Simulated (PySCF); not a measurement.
# C5H8F2SSi: what the fields show

Input file:

```
{"job": {"kind": "nmr", "xc": "PBE0", "basis": "pcSseg-1"}, "charge": 0, "multiplicity": 1}
F     -2.963119     1.011096    -1.228628
C     -2.665393     0.508804    -0.018889
C     -1.461957     0.014506     0.239012
F     -1.263554    -0.492290     1.479997
C     -0.310009    -0.101293    -0.675925
Si     0.666690    -1.754920    -0.412100
C      1.723603    -0.444433     0.490777
C      0.943549     0.673500    -0.212460
S      0.567563     2.141930     0.828219
H     -3.485921     0.554141     0.679057
H     -0.639664     0.192342    -1.670907
H     -0.006095    -2.770943     0.381836
H      1.228125    -2.247841    -1.666888
H      2.799571    -0.398615     0.337834
H      1.535422    -0.431899     1.563663
H      1.484157     1.044576    -1.083979
H      1.840034     2.513371     0.959472
```

Run with:

```sh
OMP_NUM_THREADS=1 python probes_run.py task.json out
```

Geometry: GFN2-xTB.

Method: PySCF 2.14.0, PBE0/pcSseg-1, SCF density, gas phase, non-relativistic.

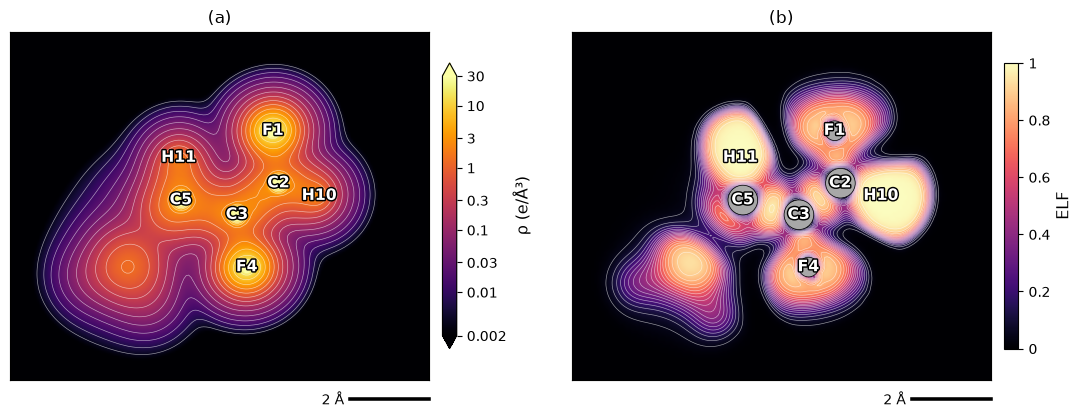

Figure 1. (a) total electron density; (b) electron localisation function on the plane of atoms F1, C2 and C3. Grey discs cover the atomic cores in the ELF map.

> Read the bonding off the picture.

The plane passes through F, C and H nuclei. C–C (1.33 Å): ρ is about 2.4 e/Å³ halfway; the ELF peaks at about 0.95 between the atoms: a multiple bond. C–F (1.34 Å): ρ at the midpoint is about 2.3 e/Å³; the ELF peaks at about 0.85 between the atoms, as expected for a polar covalent bond. C–H (1.08 Å): ρ at the midpoint is about 2.1 e/Å³; the ELF climbs to about 1 towards the hydrogen, as it does in any bond to H (an ordinary covalent bond to hydrogen). C–C (1.48 Å): ρ at the midpoint is about 1.8 e/Å³; the ELF peaks at about 0.95 between the atoms: a shared electron pair. The ELF also peaks beside F4 and F1, away from the bonds: lone-pair regions.

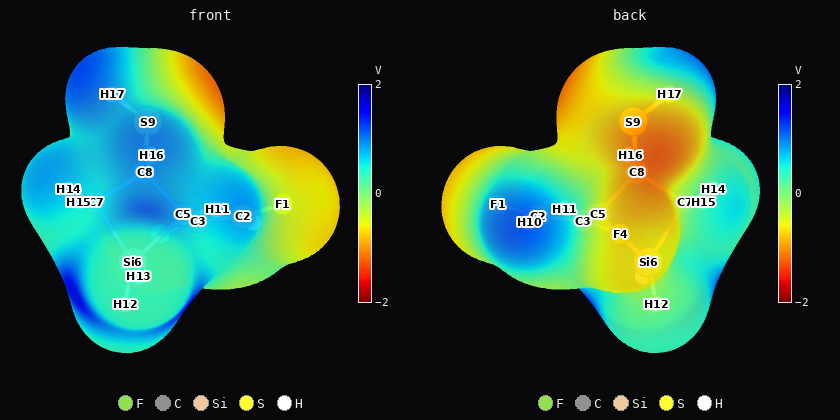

Figure 2. The electrostatic potential painted on the density surface at 0.002 e/bohr³, seen from the front and from behind; red is negative and blue positive.

> Where is the surface potential most negative and most positive?

The most negative region (about −1.2 V) lies over S9, the most positive (about +1.5 V) over Si6.

The PBE0/pcSseg-1 NMR shielding run behind this (17 atoms in its input) took 88 s on one thread of Arm Neoverse N1, with a peak memory of 0.94 GiB. The host was shared, so the time is rough.
